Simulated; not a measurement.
# Molecular dynamics of GeH3ClF2 (part 1 of 5)

The run: molecular dynamics of GeH3ClF2. Method and program: RHF/def2-SVP.

It belongs to a series of runs on one base structure; here: dynamics from the highest image of the converged band.

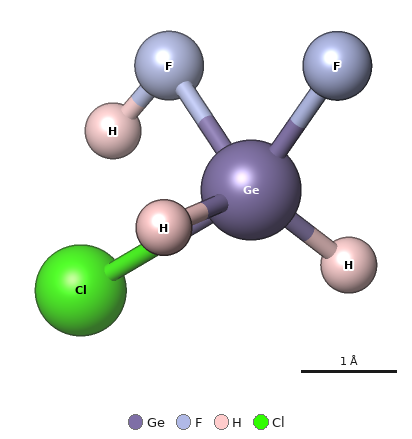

The structure as given in the input (ball-and-stick view, seen at a tilt). Sticks mark near contacts. Bond lengths as drawn: Cl–Ge 2.65 Å, F–Ge 1.72 to 1.95 Å, F–H 1.02 Å and Ge–H 1.50 Å.

Input:
```yaml
crystal:
  periodic: [false, false, false]
  atoms:
    - { symbol: Ge, position_ang: [-0.184497, 0.000301, -0.146126] }
    - { symbol: F, position_ang: [-0.091004, -0.001776, 1.803843] }
    - { symbol: F, position_ang: [1.539889, 0.00128, -0.148152] }
    - { symbol: H, position_ang: [-0.5356, 1.366913, -0.661384] }
    - { symbol: H, position_ang: [-0.534875, -1.367516, -0.658746] }
    - { symbol: Cl, position_ang: [-2.557902, 0.002066, 1.026957] }
    - { symbol: H, position_ang: [-1.102812, -0.001267, 1.931411] }
basis:
  gaussian: { orbitals: def2-SVP }
hamiltonian:
  xc: hf
md:
  timestep: 0.5
  n_steps: 200
  ensemble: nve
  temperature: 300.0
  initial_velocities: maxwell_boltzmann
  seed: 10096
```

Hardware: 2 threads of Arm Neoverse V2, 24 GiB of memory available, shared host.

Run as:
```bash
dft run input.yaml --threads 2 --pin off --max-ram 3072MiB --backend cpu --events-out ev --progress --plain --runs-dir out
```

Log:
```
Engine: dft, aarch64-unknown-linux-gnu
Functional definition: HF
  exchange = exact_x
  correlation = 0
954 factors; integrals over basis functions are off by at most 3.4e-4 eV
mean field evaluation 1: about -74419.1035 eV, gradient 3.4e1 eV
mean field evaluation 2: about -74419.1405 eV, gradient 3.4e1 eV
mean field evaluation 4: about -74421.5674 eV, gradient 2.3e0 eV
mean field evaluation 8: about -74421.5881 eV, gradient 9.3e-5 eV
mean field -74421.58812206 eV, -2734.9429187217 hartree, gradient 2.1e-5 eV, S^2 0.000000; 0 other end points of the search recorded, 0 dependent functions left out
the calculation of the forces begins
reference -74421.58812206 eV, -2734.9429187217 hartree; 35, 35 occupied and 58, 58 virtual orbitals, 954 factors
md step     0: t =     0.00 fs  T =   300.0 K  F+E_penalty+E_count = -74421.58812206 eV  E_kin = 0.193890 eV  conserved = -74421.39423207 eV  (34 SCF iters)
these checks for a lower state are left out or cut short: starts, cluster_reference, orbital_swaps, neighbouring_geometries, increment
954 factors; integrals over basis functions are off by at most 3.4e-4 eV
mean field evaluation 16: about -74421.5848 eV, gradient 4.4e-3 eV
mean field -74421.58479719 eV, -2734.9427965347 hartree, gradient 5.6e-5 eV, S^2 0.000000; 0 other end points of the search recorded, 0 dependent functions left out
the calculation of the forces begins
reference -74421.58479719 eV, -2734.9427965347 hartree; 35, 35 occupied and 58, 58 virtual orbitals, 954 factors
md step     1: t =     0.50 fs  T =   294.9 K  F+E_penalty+E_count = -74421.58479719 eV  E_kin = 0.190607 eV  conserved = -74421.39419015 eV  (37 SCF iters)
[... from here on the SCF iterations and repeated set-up lines of each step are left out, up to the last step ...]
md step     2: t =     1.00 fs  T =   280.4 K  F+E_penalty+E_count = -74421.57534165 eV  E_kin = 0.181249 eV  conserved = -74421.39409299 eV  (36 SCF iters)
md step     3: t =     1.50 fs  T =   258.9 K  F+E_penalty+E_count = -74421.56125774 eV  E_kin = 0.167295 eV  conserved = -74421.39396243 eV  (37 SCF iters)
md step     4: t =     2.00 fs  T =   233.3 K  F+E_penalty+E_count = -74421.54459330 eV  E_kin = 0.150771 eV  conserved = -74421.39382195 eV  (36 SCF iters)
md step     5: t =     2.50 fs  T =   207.1 K  F+E_penalty+E_count = -74421.52756897 eV  E_kin = 0.133876 eV  conserved = -74421.39369315 eV  (37 SCF iters)
md step     6: t =     3.00 fs  T =   183.6 K  F+E_penalty+E_count = -74421.51223106 eV  E_kin = 0.118638 eV  conserved = -74421.39359285 eV  (36 SCF iters)
md step     7: t =     3.50 fs  T =   165.0 K  F+E_penalty+E_count = -74421.50017431 eV  E_kin = 0.106641 eV  conserved = -74421.39353312 eV  (37 SCF iters)
md step     8: t =     4.00 fs  T =   152.9 K  F+E_penalty+E_count = -74421.49235006 eV  E_kin = 0.098830 eV  conserved = -74421.39351958 eV  (36 SCF iters)
md step     9: t =     4.50 fs  T =   147.6 K  F+E_penalty+E_count = -74421.48897142 eV  E_kin = 0.095419 eV  conserved = -74421.39355269 eV  (37 SCF iters)
md step    10: t =     5.00 fs  T =   148.4 K  F+E_penalty+E_count = -74421.48950965 eV  E_kin = 0.095883 eV  conserved = -74421.39362632 eV  (36 SCF iters)
md step    11: t =     5.50 fs  T =   153.3 K  F+E_penalty+E_count = -74421.49278650 eV  E_kin = 0.099057 eV  conserved = -74421.39372988 eV  (36 SCF iters)
md step    12: t =     6.00 fs  T =   159.8 K  F+E_penalty+E_count = -74421.49715425 eV  E_kin = 0.103307 eV  conserved = -74421.39384696 eV  (36 SCF iters)
md step    13: t =     6.50 fs  T =   165.3 K  F+E_penalty+E_count = -74421.50076405 eV  E_kin = 0.106807 eV  conserved = -74421.39395684 eV  (36 SCF iters)
md step    14: t =     7.00 fs  T =   166.9 K  F+E_penalty+E_count = -74421.50190310 eV  E_kin = 0.107867 eV  conserved = -74421.39403619 eV  (35 SCF iters)
md step    15: t =     7.50 fs  T =   162.9 K  F+E_penalty+E_count = -74421.49936485 eV  E_kin = 0.105302 eV  conserved = -74421.39406289 eV  (35 SCF iters)
md step    16: t =     8.00 fs  T =   152.8 K  F+E_penalty+E_count = -74421.49278742 eV  E_kin = 0.098765 eV  conserved = -74421.39402246 eV  (36 SCF iters)
md step    17: t =     8.50 fs  T =   137.6 K  F+E_penalty+E_count = -74421.48286851 eV  E_kin = 0.088954 eV  conserved = -74421.39391407 eV  (35 SCF iters)
md step    18: t =     9.00 fs  T =   120.1 K  F+E_penalty+E_count = -74421.47136377 eV  E_kin = 0.077609 eV  conserved = -74421.39375508 eV  (36 SCF iters)
md step    19: t =     9.50 fs  T =   104.0 K  F+E_penalty+E_count = -74421.46080599 eV  E_kin = 0.067227 eV  conserved = -74421.39357926 eV  (35 SCF iters)
md step    20: t =    10.00 fs  T =    93.7 K  F+E_penalty+E_count = -74421.45396668 eV  E_kin = 0.060537 eV  conserved = -74421.39342968 eV  (35 SCF iters)
md step    21: t =    10.50 fs  T =    92.6 K  F+E_penalty+E_count = -74421.45318094 eV  E_kin = 0.059835 eV  conserved = -74421.39334627 eV  (35 SCF iters)
md step    22: t =    11.00 fs  T =   102.7 K  F+E_penalty+E_count = -74421.45973764 eV  E_kin = 0.066387 eV  conserved = -74421.39335056 eV  (35 SCF iters)
md step    23: t =    11.50 fs  T =   124.0 K  F+E_penalty+E_count = -74421.47355031 eV  E_kin = 0.080112 eV  conserved = -74421.39343782 eV  (35 SCF iters)
md step    24: t =    12.00 fs  T =   154.2 K  F+E_penalty+E_count = -74421.49323112 eV  E_kin = 0.099652 eV  conserved = -74421.39357906 eV  (35 SCF iters)
md step    25: t =    12.50 fs  T =   190.0 K  F+E_penalty+E_count = -74421.51654045 eV  E_kin = 0.122811 eV  conserved = -74421.39372977 eV  (36 SCF iters)
md step    26: t =    13.00 fs  T =   227.8 K  F+E_penalty+E_count = -74421.54105831 eV  E_kin = 0.147209 eV  conserved = -74421.39384975 eV  (35 SCF iters)
md step    27: t =    13.50 fs  T =   264.5 K  F+E_penalty+E_count = -74421.56483701 eV  E_kin = 0.170927 eV  conserved = -74421.39390966 eV  (36 SCF iters)
md step    28: t =    14.00 fs  T =   298.6 K  F+E_penalty+E_count = -74421.58686505 eV  E_kin = 0.192965 eV  conserved = -74421.39390052 eV  (36 SCF iters)
md step    29: t =    14.50 fs  T =   330.2 K  F+E_penalty+E_count = -74421.60722845 eV  E_kin = 0.213395 eV  conserved = -74421.39383325 eV  (36 SCF iters)
md step    30: t =    15.00 fs  T =   360.9 K  F+E_penalty+E_count = -74421.62696754 eV  E_kin = 0.233232 eV  conserved = -74421.39373510 eV  (35 SCF iters)
md step    31: t =    15.50 fs  T =   393.1 K  F+E_penalty+E_count = -74421.64768247 eV  E_kin = 0.254038 eV  conserved = -74421.39364398 eV  (36 SCF iters)
md step    32: t =    16.00 fs  T =   429.2 K  F+E_penalty+E_count = -74421.67096813 eV  E_kin = 0.277364 eV  conserved = -74421.39360426 eV  (36 SCF iters)
md step    33: t =    16.50 fs  T =   470.5 K  F+E_penalty+E_count = -74421.69776042 eV  E_kin = 0.304102 eV  conserved = -74421.39365814 eV  (36 SCF iters)
md step    34: t =    17.00 fs  T =   516.6 K  F+E_penalty+E_count = -74421.72771542 eV  E_kin = 0.333880 eV  conserved = -74421.39383501 eV  (36 SCF iters)
md step    35: t =    17.50 fs  T =   564.3 K  F+E_penalty+E_count = -74421.75880904 eV  E_kin = 0.364679 eV  conserved = -74421.39412970 eV  (35 SCF iters)
md step    36: t =    18.00 fs  T =   608.1 K  F+E_penalty+E_count = -74421.78746917 eV  E_kin = 0.392993 eV  conserved = -74421.39447618 eV  (35 SCF iters)
md step    37: t =    18.50 fs  T =   641.9 K  F+E_penalty+E_count = -74421.80960465 eV  E_kin = 0.414871 eV  conserved = -74421.39473384 eV  (35 SCF iters)
md step    38: t =    19.00 fs  T =   662.2 K  F+E_penalty+E_count = -74421.82267609 eV  E_kin = 0.427953 eV  conserved = -74421.39472314 eV  (35 SCF iters)
md step    39: t =    19.50 fs  T =   671.3 K  F+E_penalty+E_count = -74421.82822073 eV  E_kin = 0.433887 eV  conserved = -74421.39433363 eV  (35 SCF iters)
md step    40: t =    20.00 fs  T =   680.0 K  F+E_penalty+E_count = -74421.83318839 eV  E_kin = 0.439512 eV  conserved = -74421.39367669 eV  (35 SCF iters)
md step    41: t =    20.50 fs  T =   703.9 K  F+E_penalty+E_count = -74421.84802802 eV  E_kin = 0.454909 eV  conserved = -74421.39311925 eV  (36 SCF iters)
md step    42: t =    21.00 fs  T =   755.3 K  F+E_penalty+E_count = -74421.88121721 eV  E_kin = 0.488145 eV  conserved = -74421.39307199 eV  (35 SCF iters)
md step    43: t =    21.50 fs  T =   835.1 K  F+E_penalty+E_count = -74421.93337335 eV  E_kin = 0.539723 eV  conserved = -74421.39364996 eV  (36 SCF iters)
md step    44: t =    22.00 fs  T =   930.1 K  F+E_penalty+E_count = -74421.99569893 eV  E_kin = 0.601146 eV  conserved = -74421.39455316 eV  (36 SCF iters)
md step    45: t =    22.50 fs  T =  1019.8 K  F+E_penalty+E_count = -74422.05437789 eV  E_kin = 0.659068 eV  conserved = -74421.39531014 eV  (35 SCF iters)
md step    46: t =    23.00 fs  T =  1086.1 K  F+E_penalty+E_count = -74422.09754010 eV  E_kin = 0.701929 eV  conserved = -74421.39561136 eV  (35 SCF iters)
md step    47: t =    23.50 fs  T =  1121.2 K  F+E_penalty+E_count = -74422.12003473 eV  E_kin = 0.724603 eV  conserved = -74421.39543134 eV  (36 SCF iters)
md step    48: t =    24.00 fs  T =  1128.2 K  F+E_penalty+E_count = -74422.12406578 eV  E_kin = 0.729127 eV  conserved = -74421.39493916 eV  (35 SCF iters)
md step    49: t =    24.50 fs  T =  1117.9 K  F+E_penalty+E_count = -74422.11684790 eV  E_kin = 0.722503 eV  conserved = -74421.39434539 eV  (35 SCF iters)
md step    50: t =    25.00 fs  T =  1104.2 K  F+E_penalty+E_count = -74422.10742872 eV  E_kin = 0.713614 eV  conserved = -74421.39381430 eV  (35 SCF iters)
md step    51: t =    25.50 fs  T =  1099.6 K  F+E_penalty+E_count = -74422.10415403 eV  E_kin = 0.710668 eV  conserved = -74421.39348620 eV  (35 SCF iters)
md step    52: t =    26.00 fs  T =  1113.5 K  F+E_penalty+E_count = -74422.11293902 eV  E_kin = 0.719643 eV  conserved = -74421.39329649 eV  (35 SCF iters)
md step    53: t =    26.50 fs  T =  1150.6 K  F+E_penalty+E_count = -74422.13693641 eV  E_kin = 0.743641 eV  conserved = -74421.39329531 eV  (35 SCF iters)
md step    54: t =    27.00 fs  T =  1211.2 K  F+E_penalty+E_count = -74422.17624839 eV  E_kin = 0.782773 eV  conserved = -74421.39347573 eV  (35 SCF iters)
md step    55: t =    27.50 fs  T =  1290.8 K  F+E_penalty+E_count = -74422.22805962 eV  E_kin = 0.834227 eV  conserved = -74421.39383304 eV  (35 SCF iters)
md step    56: t =    28.00 fs  T =  1380.8 K  F+E_penalty+E_count = -74422.28674845 eV  E_kin = 0.892389 eV  conserved = -74421.39435963 eV  (33 SCF iters)
md step    57: t =    28.50 fs  T =  1468.5 K  F+E_penalty+E_count = -74422.34411777 eV  E_kin = 0.949100 eV  conserved = -74421.39501766 eV  (34 SCF iters)
md step    58: t =    29.00 fs  T =  1538.7 K  F+E_penalty+E_count = -74422.39014539 eV  E_kin = 0.994447 eV  conserved = -74421.39569801 eV  (34 SCF iters)
md step    59: t =    29.50 fs  T =  1576.2 K  F+E_penalty+E_count = -74422.41485204 eV  E_kin = 1.018670 eV  conserved = -74421.39618198 eV  (34 SCF iters)
md step    60: t =    30.00 fs  T =  1571.4 K  F+E_penalty+E_count = -74422.41173514 eV  E_kin = 1.015566 eV  conserved = -74421.39616926 eV  (34 SCF iters)
md step    61: t =    30.50 fs  T =  1526.8 K  F+E_penalty+E_count = -74422.38220461 eV  E_kin = 0.986768 eV  conserved = -74421.39543631 eV  (33 SCF iters)
md step    62: t =    31.00 fs  T =  1461.3 K  F+E_penalty+E_count = -74422.33852780 eV  E_kin = 0.944414 eV  conserved = -74421.39411428 eV  (33 SCF iters)
md step    63: t =    31.50 fs  T =  1405.7 K  F+E_penalty+E_count = -74422.30133256 eV  E_kin = 0.908493 eV  conserved = -74421.39283917 eV  (33 SCF iters)
md step    64: t =    32.00 fs  T =  1388.7 K  F+E_penalty+E_count = -74422.28995050 eV  E_kin = 0.897528 eV  conserved = -74421.39242291 eV  (33 SCF iters)
md step    65: t =    32.50 fs  T =  1419.6 K  F+E_penalty+E_count = -74422.31064866 eV  E_kin = 0.917481 eV  conserved = -74421.39316808 eV  (33 SCF iters)
md step    66: t =    33.00 fs  T =  1481.9 K  F+E_penalty+E_count = -74422.35232178 eV  E_kin = 0.957747 eV  conserved = -74421.39457455 eV  (33 SCF iters)
md step    67: t =    33.50 fs  T =  1543.9 K  F+E_penalty+E_count = -74422.39364799 eV  E_kin = 0.997836 eV  conserved = -74421.39581235 eV  (33 SCF iters)
md step    68: t =    34.00 fs  T =  1576.5 K  F+E_penalty+E_count = -74422.41525438 eV  E_kin = 1.018889 eV  conserved = -74421.39636518 eV  (33 SCF iters)
md step    69: t =    34.50 fs  T =  1565.1 K  F+E_penalty+E_count = -74422.40774510 eV  E_kin = 1.011530 eV  conserved = -74421.39621473 eV  (33 SCF iters)
md step    70: t =    35.00 fs  T =  1511.5 K  F+E_penalty+E_count = -74422.37252932 eV  E_kin = 0.976909 eV  conserved = -74421.39562074 eV  (33 SCF iters)
md step    71: t =    35.50 fs  T =  1428.7 K  F+E_penalty+E_count = -74422.31823770 eV  E_kin = 0.923373 eV  conserved = -74421.39486477 eV  (34 SCF iters)
md step    72: t =    36.00 fs  T =  1334.2 K  F+E_penalty+E_count = -74422.25645055 eV  E_kin = 0.862310 eV  conserved = -74421.39414050 eV  (34 SCF iters)
md step    73: t =    36.50 fs  T =  1245.6 K  F+E_penalty+E_count = -74422.19859410 eV  E_kin = 0.805048 eV  conserved = -74421.39354636 eV  (33 SCF iters)
md step    74: t =    37.00 fs  T =  1177.6 K  F+E_penalty+E_count = -74422.15419101 eV  E_kin = 0.761060 eV  conserved = -74421.39313091 eV  (33 SCF iters)
md step    75: t =    37.50 fs  T =  1140.3 K  F+E_penalty+E_count = -74422.12991732 eV  E_kin = 0.736987 eV  conserved = -74421.39293061 eV  (33 SCF iters)
md step    76: t =    38.00 fs  T =  1138.7 K  F+E_penalty+E_count = -74422.12894758 eV  E_kin = 0.735965 eV  conserved = -74421.39298258 eV  (34 SCF iters)
md step    77: t =    38.50 fs  T =  1171.4 K  F+E_penalty+E_count = -74422.15037409 eV  E_kin = 0.757056 eV  conserved = -74421.39331768 eV  (33 SCF iters)
md step    78: t =    39.00 fs  T =  1229.9 K  F+E_penalty+E_count = -74422.18881725 eV  E_kin = 0.794885 eV  conserved = -74421.39393244 eV  (33 SCF iters)
md step    79: t =    39.50 fs  T =  1299.6 K  F+E_penalty+E_count = -74422.23465245 eV  E_kin = 0.839905 eV  conserved = -74421.39474738 eV  (33 SCF iters)
md step    80: t =    40.00 fs  T =  1361.5 K  F+E_penalty+E_count = -74422.27547663 eV  E_kin = 0.879918 eV  conserved = -74421.39555847 eV  (33 SCF iters)
md step    81: t =    40.50 fs  T =  1397.8 K  F+E_penalty+E_count = -74422.29941621 eV  E_kin = 0.903378 eV  conserved = -74421.39603850 eV  (34 SCF iters)
md step    82: t =    41.00 fs  T =  1399.2 K  F+E_penalty+E_count = -74422.30016820 eV  E_kin = 0.904330 eV  conserved = -74421.39583810 eV  (33 SCF iters)
md step    83: t =    41.50 fs  T =  1372.7 K  F+E_penalty+E_count = -74422.28201616 eV  E_kin = 0.887169 eV  conserved = -74421.39484758 eV  (33 SCF iters)
md step    84: t =    42.00 fs  T =  1342.2 K  F+E_penalty+E_count = -74422.26091415 eV  E_kin = 0.867437 eV  conserved = -74421.39347669 eV  (33 SCF iters)
md step    85: t =    42.50 fs  T =  1338.9 K  F+E_penalty+E_count = -74422.25790655 eV  E_kin = 0.865337 eV  conserved = -74421.39257005 eV  (36 SCF iters)
md step    86: t =    43.00 fs  T =  1383.0 K  F+E_penalty+E_count = -74422.28660936 eV  E_kin = 0.893831 eV  conserved = -74421.39277844 eV  (37 SCF iters)
md step    87: t =    43.50 fs  T =  1469.7 K  F+E_penalty+E_count = -74422.34384333 eV  E_kin = 0.949898 eV  conserved = -74421.39394559 eV  (38 SCF iters)
md step    88: t =    44.00 fs  T =  1572.9 K  F+E_penalty+E_count = -74422.41183454 eV  E_kin = 1.016560 eV  conserved = -74421.39527415 eV  (37 SCF iters)
md step    89: t =    44.50 fs  T =  1661.3 K  F+E_penalty+E_count = -74422.46975677 eV  E_kin = 1.073712 eV  conserved = -74421.39604447 eV  (37 SCF iters)
md step    90: t =    45.00 fs  T =  1715.2 K  F+E_penalty+E_count = -74422.50460892 eV  E_kin = 1.108553 eV  conserved = -74421.39605597 eV  (37 SCF iters)
md step    91: t =    45.50 fs  T =  1731.8 K  F+E_penalty+E_count = -74422.51479276 eV  E_kin = 1.119273 eV  conserved = -74421.39551974 eV  (38 SCF iters)
md step    92: t =    46.00 fs  T =  1721.5 K  F+E_penalty+E_count = -74422.50736650 eV  E_kin = 1.112583 eV  conserved = -74421.39478356 eV  (38 SCF iters)
md step    93: t =    46.50 fs  T =  1700.4 K  F+E_penalty+E_count = -74422.49307433 eV  E_kin = 1.098974 eV  conserved = -74421.39410044 eV  (38 SCF iters)
md step    94: t =    47.00 fs  T =  1684.5 K  F+E_penalty+E_count = -74422.48228347 eV  E_kin = 1.088674 eV  conserved = -74421.39360976 eV  (37 SCF iters)
md step    95: t =    47.50 fs  T =  1685.4 K  F+E_penalty+E_count = -74422.48260990 eV  E_kin = 1.089247 eV  conserved = -74421.39336262 eV  (38 SCF iters)
md step    96: t =    48.00 fs  T =  1709.1 K  F+E_penalty+E_count = -74422.49796657 eV  E_kin = 1.104574 eV  conserved = -74421.39339301 eV  (37 SCF iters)
md step    97: t =    48.50 fs  T =  1755.6 K  F+E_penalty+E_count = -74422.52822422 eV  E_kin = 1.134628 eV  conserved = -74421.39359593 eV  (37 SCF iters)
md step    98: t =    49.00 fs  T =  1819.0 K  F+E_penalty+E_count = -74422.56968756 eV  E_kin = 1.175641 eV  conserved = -74421.39404643 eV  (37 SCF iters)
md step    99: t =    49.50 fs  T =  1888.4 K  F+E_penalty+E_count = -74422.61514601 eV  E_kin = 1.220468 eV  conserved = -74421.39467818 eV  (37 SCF iters)
md step   100: t =    50.00 fs  T =  1948.5 K  F+E_penalty+E_count = -74422.65472088 eV  E_kin = 1.259307 eV  conserved = -74421.39541406 eV  (35 SCF iters)
md step   101: t =    50.50 fs  T =  1982.3 K  F+E_penalty+E_count = -74422.67724519 eV  E_kin = 1.281151 eV  conserved = -74421.39609438 eV  (37 SCF iters)
md step   102: t =    51.00 fs  T =  1975.1 K  F+E_penalty+E_count = -74422.67294668 eV  E_kin = 1.276494 eV  conserved = -74421.39645230 eV  (37 SCF iters)
md step   103: t =    51.50 fs  T =  1920.9 K  F+E_penalty+E_count = -74422.63762960 eV  E_kin = 1.241459 eV  conserved = -74421.39617027 eV  (37 SCF iters)
md step   104: t =    52.00 fs  T =  1829.2 K  F+E_penalty+E_count = -74422.57728435 eV  E_kin = 1.182193 eV  conserved = -74421.39509089 eV  (37 SCF iters)
md step   105: t =    52.50 fs  T =  1727.3 K  F+E_penalty+E_count = -74422.50986706 eV  E_kin = 1.116347 eV  conserved = -74421.39351969 eV  (37 SCF iters)
md step   106: t =    53.00 fs  T =  1652.2 K  F+E_penalty+E_count = -74422.46006625 eV  E_kin = 1.067786 eV  conserved = -74421.39227998 eV  (37 SCF iters)
md step   107: t =    53.50 fs  T =  1631.8 K  F+E_penalty+E_count = -74422.44684700 eV  E_kin = 1.054659 eV  conserved = -74421.39218756 eV  (37 SCF iters)
md step   108: t =    54.00 fs  T =  1668.4 K  F+E_penalty+E_count = -74422.47157109 eV  E_kin = 1.078257 eV  conserved = -74421.39331431 eV  (37 SCF iters)
md step   109: t =    54.50 fs  T =  1736.1 K  F+E_penalty+E_count = -74422.51697454 eV  E_kin = 1.122066 eV  conserved = -74421.39490870 eV  (37 SCF iters)
md step   110: t =    55.00 fs  T =  1797.9 K  F+E_penalty+E_count = -74422.55808559 eV  E_kin = 1.162005 eV  conserved = -74421.39608100 eV  (37 SCF iters)
md step   111: t =    55.50 fs  T =  1824.4 K  F+E_penalty+E_count = -74422.57555640 eV  E_kin = 1.179131 eV  conserved = -74421.39642505 eV  (38 SCF iters)
md step   112: t =    56.00 fs  T =  1804.6 K  F+E_penalty+E_count = -74422.56235553 eV  E_kin = 1.166304 eV  conserved = -74421.39605104 eV  (38 SCF iters)
md step   113: t =    56.50 fs  T =  1744.5 K  F+E_penalty+E_count = -74422.52275063 eV  E_kin = 1.127461 eV  conserved = -74421.39529007 eV  (37 SCF iters)
```

Cost: the run behind this (7 atoms in its input) took 3 min on 2 threads of Arm Neoverse V2. The machine was shared, so the time is rough. The program was a development build.
